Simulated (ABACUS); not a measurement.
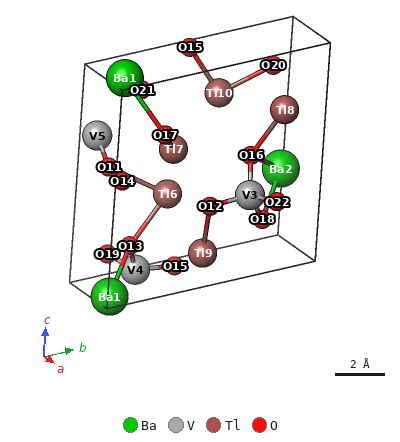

Figure 1. The structure (ball-and-stick view of the cell of the calculation, seen slightly off an axis; atoms are numbered from 1 in the order of the input). An atom can appear more than once, as a periodic image.

# Ba2Tl5V3O12: band-structure run (part 1 of 4)

System: Ba2Tl5V3O12 (P1, 22 atoms in the cell).
Method: Kohn-Sham DFT of a periodic cell, LDA, PseudoDojo NC SR 0.4.1 LDA stringent, spin-polarised (ABACUS 3.10.1).

The structure was built on a prototype by a generator; it need not be a known phase. It belongs to a series of runs on one base structure; here: bands on the converged density.

The program's output:
```
ABACUS v3.10.1

               Atomic-orbital Based Ab-initio Computation at UStc

 ------------------------------------------------------------------------------------

 READING GENERAL INFORMATION
                           global_out_dir = OUT.Ba2Tl5V3O12/
                           global_in_card = INPUT
                               pseudo_dir = ./
                              orbital_dir =
                                    DSIZE = 8
                                    GSIZE = 1

 READING UNITCELL INFORMATION
                                    ntype = 4
                  lattice constant (Bohr) = 1.88973
              lattice constant (Angstrom) = 1

 READING ATOM TYPE 1
                               atom label = Ba
                      L=0, number of zeta = 1
                      L=1, number of zeta = 1
                      L=2, number of zeta = 1
             number of atom for this type = 2
               magnetization of element 1 = 0

 READING ATOM TYPE 2
                               atom label = V
                      L=0, number of zeta = 1
                      L=1, number of zeta = 1
                      L=2, number of zeta = 1
             number of atom for this type = 3
               magnetization of element 2 = 2

 READING ATOM TYPE 3
                               atom label = Tl
                      L=0, number of zeta = 1
                      L=1, number of zeta = 1
                      L=2, number of zeta = 1
             number of atom for this type = 5
               magnetization of element 3 = 0

 READING ATOM TYPE 4
                               atom label = O
                      L=0, number of zeta = 1
                      L=1, number of zeta = 1
                      L=2, number of zeta = 1
             number of atom for this type = 12
               magnetization of element 4 = 0

                        TOTAL ATOM NUMBER = 22
DIRECT COORDINATES
    atom                   x                   y                   z     mag                  vx                  vy                  vz
taud_Ba1            0.8041900000        0.0466500000        0.0226400000  0.0000        0.0000000000        0.0000000000        0.0000000000
taud_Ba2            0.2120500000        0.9515700000        0.3401200000  0.0000        0.0000000000        0.0000000000        0.0000000000
taud_V1            0.7454000000        0.7079600000        0.3358200000  2.0000        0.0000000000        0.0000000000        0.0000000000
taud_V2            0.2596300000        0.2659900000        0.0322500000  2.0000        0.0000000000        0.0000000000        0.0000000000
taud_V3            0.0407400000        0.0769500000        0.6610600000  2.0000        0.0000000000        0.0000000000        0.0000000000
taud_Tl1            0.2563600000        0.3984700000        0.3500300000  0.0000        0.0000000000        0.0000000000        0.0000000000
taud_Tl2            0.5896600000        0.3486600000        0.6055300000  0.0000        0.0000000000        0.0000000000        0.0000000000
taud_Tl3            0.5732700000        0.8806900000        0.6684200000  0.0000        0.0000000000        0.0000000000        0.0000000000
taud_Tl4            0.7455200000        0.4966400000        0.1164800000  0.0000        0.0000000000        0.0000000000        0.0000000000
taud_Tl5            0.1189100000        0.6420600000        0.7430300000  0.0000        0.0000000000        0.0000000000        0.0000000000
taud_O1            0.2843300000        0.0971700000        0.5417500000  0.0000        0.0000000000        0.0000000000        0.0000000000
taud_O2            0.8535000000        0.4957500000        0.3438600000  0.0000        0.0000000000        0.0000000000        0.0000000000
taud_O3            0.4025500000        0.2044800000        0.1728200000  0.0000        0.0000000000        0.0000000000        0.0000000000
taud_O4            0.8841400000        0.0537700000        0.5596700000  0.0000        0.0000000000        0.0000000000        0.0000000000
taud_O5            0.1401700000        0.4795600000        0.9889900000  0.0000        0.0000000000        0.0000000000        0.0000000000
taud_O6            0.5462700000        0.7363100000        0.4871200000  0.0000        0.0000000000        0.0000000000        0.0000000000
taud_O7            0.9059400000        0.2427900000        0.7326200000  0.0000        0.0000000000        0.0000000000        0.0000000000
taud_O8            0.6154300000        0.8005800000        0.1885700000  0.0000        0.0000000000        0.0000000000        0.0000000000
taud_O9            0.0553800000        0.1645100000        0.1016400000  0.0000        0.0000000000        0.0000000000        0.0000000000
taud_O10           0.0820900000        0.9040400000        0.8070800000  0.0000        0.0000000000        0.0000000000        0.0000000000
taud_O11           0.4417800000        0.2012300000        0.8918700000  0.0000        0.0000000000        0.0000000000        0.0000000000
taud_O12           0.9426900000        0.8041700000        0.3086200000  0.0000        0.0000000000        0.0000000000        0.0000000000

                          Volume (Bohr^3) = 3441.95
                             Volume (A^3) = 510.044

 Lattice vectors: (Cartesian coordinate: in unit of a_0)
             +6.65272            +0.04946            +0.02017
              +2.8607            +8.36464            +0.00384
             +2.68279            +2.46936            +9.19569
 Reciprocal vectors: (Cartesian coordinate: in unit of 2 pi/a_0)
            +0.150789          -0.0515559          -0.0301473
         -0.000794072           +0.119837          -0.0319487
         -0.000330412        +6.30413e-05           +0.108826
 The esolver type has been set to : ksdft_pw

                PAO radial cut off (Bohr) = 7

 Read in pseudopotential file is Ba.upf
                     pseudopotential type = NC
          exchange-correlation functional = SLAPWNOGXNOGC
                 nonlocal core correction = 1
                        valence electrons = 10
                                     lmax = 2
                           number of zeta = 3
                     number of projectors = 6
                           L of projector = 0
                           L of projector = 0
                           L of projector = 1
                           L of projector = 1
                           L of projector = 2
                           L of projector = 2
 XC functional updated to : pz
          exchange-correlation functional = PZ
                PAO radial cut off (Bohr) = 7

 Read in pseudopotential file is V.upf
                     pseudopotential type = NC
          exchange-correlation functional = SLAPWNOGXNOGC
                 nonlocal core correction = 1
                        valence electrons = 13
                                     lmax = 2
                           number of zeta = 4
                     number of projectors = 6
                           L of projector = 0
                           L of projector = 0
                           L of projector = 1
                           L of projector = 1
                           L of projector = 2
                           L of projector = 2
 XC functional updated to : pz
          exchange-correlation functional = PZ
                PAO radial cut off (Bohr) = 7

 Read in pseudopotential file is Tl.upf
                     pseudopotential type = NC
          exchange-correlation functional = SLAPWNOGXNOGC
                 nonlocal core correction = 1
                        valence electrons = 21
                                     lmax = 2
                           number of zeta = 5
                     number of projectors = 6
                           L of projector = 0
                           L of projector = 0
                           L of projector = 1
                           L of projector = 1
                           L of projector = 2
                           L of projector = 2
 XC functional updated to : pz
          exchange-correlation functional = PZ
                PAO radial cut off (Bohr) = 7

 Read in pseudopotential file is O.upf
                     pseudopotential type = NC
          exchange-correlation functional = SLA PW NOGXNOGC
                 nonlocal core correction = 1
                        valence electrons = 6
                                     lmax = 2
                           number of zeta = 2
                     number of projectors = 5
                           L of projector = 0
                           L of projector = 0
                           L of projector = 1
                           L of projector = 1
                           L of projector = 2
 XC functional updated to : pz
          exchange-correlation functional = PZ
     initial pseudo atomic orbital number = 153
 The readin total magnetization is 6

 SETUP THE ELECTRONS NUMBER
            electron number of element Ba = 10
      total electron number of element Ba = 20
             electron number of element V = 13
       total electron number of element V = 39
            electron number of element Tl = 21
      total electron number of element Tl = 105
             electron number of element O = 6
       total electron number of element O = 72
            AUTOSET number of electrons:  = 236
                           occupied bands = 118
                                   NBANDS = 151
                                   NLOCAL = 198

%%%%%%%%%%%%%%%%%%%%%%%%%%%%%%%%%%%%%%%%%%%%%%%%%%%%%%%%%%%%%%%%%%%%%%%%%%%%%%%%%%%%%%%%%%%%%%%%%%%%%%%%%%
 Warning: the number of valence electrons in pseudopotential > 2 for Ba: [Xe] 6s2
 Warning: the number of valence electrons in pseudopotential > 5 for V: [Ar] 3d3 4s2
 Warning: the number of valence electrons in pseudopotential > 3 for Tl: [Xe] 4f14 5d10 6s2 6p1
 Pseudopotentials with additional electrons can yield (more) accurate outcomes, but may be less efficient.
 If you're confident that your chosen pseudopotential is appropriate, you can safely ignore this warning.
%%%%%%%%%%%%%%%%%%%%%%%%%%%%%%%%%%%%%%%%%%%%%%%%%%%%%%%%%%%%%%%%%%%%%%%%%%%%%%%%%%%%%%%%%%%%%%%%%%%%%%%%%%

 SETUP THE PLANE WAVE BASIS
 energy cutoff for charge/potential (unit:Ry) = 368
            fft grid for charge/potential = [ 80, 108, 120 ]
                        fft grid division = [ 1, 1, 1 ]
        big fft grid for charge/potential = [ 80, 108, 120 ]
                                     nbxx = 1036800
                                     nrxx = 1036800

 SETUP PLANE WAVES FOR CHARGE/POTENTIAL
                    number of plane waves = 410241
                         number of sticks = 5809

 PARALLEL PW FOR CHARGE/POTENTIAL
     PROC   COLUMNS(POT)             PW
        1           5809         410241
 --------------- sum -------------------
        1           5809         410241
                            number of |g| = 205108
                                  max |g| = 33.2877
                                  min |g| = 0

----------- Double Check Mixing Parameters Begin ------------
mixing_type: broyden
mixing_beta: 0.4
mixing_gg0: 1
mixing_gg0_min: 0.1
mixing_beta_mag: 1.6
mixing_gg0_mag: 0
mixing_ndim: 8
----------- Double Check Mixing Parameters End ------------

 SETUP K-POINTS
                                    nspin = 2
                                   nkstot = 46
K-POINTS DIRECT COORDINATES
 KPOINTS    DIRECT_X    DIRECT_Y    DIRECT_Z  WEIGHT
       1  0.00000000  0.00000000  0.50000000  1.0000
       2  0.00000000  0.00000000  0.41666667  1.0000
       3  0.00000000  0.00000000  0.33333333  1.0000
       4  0.00000000  0.00000000  0.25000000  1.0000
       5  0.00000000  0.00000000  0.16666667  1.0000
       6  0.00000000  0.00000000  0.08333333  1.0000
       7  0.00000000  0.00000000  0.00000000  1.0000
       8  0.08333333  0.00000000  0.00000000  1.0000
       9  0.16666667  0.00000000  0.00000000  1.0000
      10  0.25000000  0.00000000  0.00000000  1.0000
      11  0.33333333  0.00000000  0.00000000  1.0000
      12  0.41666667  0.00000000  0.00000000  1.0000
      13  0.50000000  0.00000000  0.00000000  1.0000
      14  0.50000000  0.00000000  0.50000000  1.0000
      15  0.41666667  0.00000000  0.41666667  1.0000
      16  0.33333333  0.00000000  0.33333333  1.0000
      17  0.25000000  0.00000000  0.25000000  1.0000
      18  0.16666667  0.00000000  0.16666667  1.0000
      19  0.08333333  0.00000000  0.08333333  1.0000
      20  0.00000000  0.00000000  0.00000000  1.0000
      21  0.00000000  0.08333333  0.00000000  1.0000
      22  0.00000000  0.16666667  0.00000000  1.0000
      23  0.00000000  0.25000000  0.00000000  1.0000
      24  0.00000000  0.33333333  0.00000000  1.0000
      25  0.00000000  0.41666667  0.00000000  1.0000
      26  0.00000000  0.50000000  0.00000000  1.0000
      27  0.00000000  0.50000000  0.50000000  1.0000
      28  0.00000000  0.41666667  0.41666667  1.0000
      29  0.00000000  0.33333333  0.33333333  1.0000
      30  0.00000000  0.25000000  0.25000000  1.0000
[... 16 further k points ...]

           k-point number in this process = 6
       minimum distributed K point number = 5
                             nks(nspin=2) = 12
                          nkstot(nspin=2) = 92

[... K-POINTS CARTESIAN COORDINATES: 12 rows ...]

[... K-POINTS DIRECT COORDINATES: 12 rows ...]

 SETUP PLANE WAVES FOR WAVE FUNCTIONS
     energy cutoff for wavefunc (unit:Ry) = 92
              fft grid for wave functions = [ 80, 108, 120 ]
                    number of plane waves = 54227
                         number of sticks = 1505

 PARALLEL PW FOR WAVE FUNCTIONS
     PROC   COLUMNS(POT)             PW
        1           1505          54227
 --------------- sum -------------------
        1           1505          54227

 SETUP NONLOCAL PSEUDOPOTENTIALS IN PLANE WAVE BASIS
 Ba non-local projectors:
 projector 1 L=0
 projector 2 L=0
 projector 3 L=1
 projector 4 L=1
 projector 5 L=2
 projector 6 L=2
 V non-local projectors:
 projector 1 L=0
 projector 2 L=0
 projector 3 L=1
 projector 4 L=1
 projector 5 L=2
 projector 6 L=2
 Tl non-local projectors:
 projector 1 L=0
 projector 2 L=0
 projector 3 L=1
 projector 4 L=1
 projector 5 L=2
 projector 6 L=2
 O non-local projectors:
 projector 1 L=0
 projector 2 L=0
 projector 3 L=1
 projector 4 L=1
 projector 5 L=2
      TOTAL NUMBER OF NONLOCAL PROJECTORS = 336

 Init Non-Local PseudoPotential table :
 Init Non-Local-Pseudopotential done.

                                     npwx = 51339

 Make real space PAO into reciprocal space.
       max mesh points in Pseudopotential = 701
     dq(describe PAO in reciprocal space) = 0.01
                                    max q = 1155

 number of pseudo atomic orbitals for Ba is 3
WARNING: norm of atomic wavefunction # 2 of atomic type Ba is 0.999994, renormalized
WARNING: norm of atomic wavefunction # 3 of atomic type Ba is 0.951606, renormalized

 number of pseudo atomic orbitals for V is 4
WARNING: norm of atomic wavefunction # 3 of atomic type V is 0.999822, renormalized
WARNING: norm of atomic wavefunction # 4 of atomic type V is 0.993506, renormalized

 number of pseudo atomic orbitals for Tl is 5
WARNING: norm of atomic wavefunction # 3 of atomic type Tl is 0.999998, renormalized
WARNING: norm of atomic wavefunction # 4 of atomic type Tl is 0.999683, renormalized
WARNING: norm of atomic wavefunction # 5 of atomic type Tl is 0.978612, renormalized

 number of pseudo atomic orbitals for O is 2
WARNING: norm of atomic wavefunction # 2 of atomic type O is 0.99998, renormalized

 -------------------------------------------
 NONSELF-CONSISTENT
 -------------------------------------------

                                 init_chg = file
 try to read charge from file
 Read in the charge density: OUT.Ba2Tl5V3O12//Ba2Tl5V3O12-CHARGE-DENSITY.restart

 PW ALGORITHM --------------- ION=   1  ELEC=   1--------------------------------

 k(1/92) Iter steps (avg)=22 threshold=1e-07

 k(2/92) Iter steps (avg)=23 threshold=1e-07
 k(3/92) Iter steps (avg)=23 threshold=1e-07

 k(4/92) Iter steps (avg)=22 threshold=1e-07

 k(5/92) Iter steps (avg)=22 threshold=1e-07
 k(6/92) Iter steps (avg)=21 threshold=1e-07
 k(7/92) Iter steps (avg)=22 threshold=1e-07
 k(8/92) Iter steps (avg)=23 threshold=1e-07
 k(9/92) Iter steps (avg)=23 threshold=1e-07
 k(10/92) Iter steps (avg)=22 threshold=1e-07
 k(11/92) Iter steps (avg)=22 threshold=1e-07
 k(12/92) Iter steps (avg)=21 threshold=1e-07
[... levels at 12 k points of this process ...]

          total magnetism (Bohr mag/cell) = -0.000314984
       absolute magnetism (Bohr mag/cell) = 0.000400176
                        nelec for spin up = 118.000
                      nelec for spin down = 118.000

 Density error is 0.00000000000
                          Error Threshold = 1.00000000000e-07
----------------------------------------------------------
     Energy           Rydberg                 eV
----------------------------------------------------------
 E_KohnSham     -2868.7299465010     -39031.0732956489
 E_KS(sigma->0) -2868.7299465010     -39031.0732956489
 E_Harris       -2868.7299465010     -39031.0732956489
 E_band         -341.0620671000      -4640.3874842182
 E_one_elec     -2011.6537407454     -27369.9532771527
 E_Hartree      1043.8123650513      14201.7958075534
 E_xc           -539.7703232301      -7343.9520072314
 E_Ewald        -1361.1182475767     -18518.9638188182
 E_entropy(-TS) -0.0000000000        -0.0000000000
 E_descf        0.0000000000         0.0000000000
 E_exx          0.0000000000         0.0000000000
 E_Fermi        0.4095396422         5.5720726912
----------------------------------------------------------

 charge density convergence is achieved
 final etot is -39031.073296 eV
 EFERMI = 5.5720726912 eV
```

The ABACUS run behind this: 22 atoms in its input, one SCF iteration, on 8 MPI ranks of Intel Xeon 6975P-C (Granite Rapids). The command was `OMP_NUM_THREADS=1 mpirun -np 8 abacus > log`.
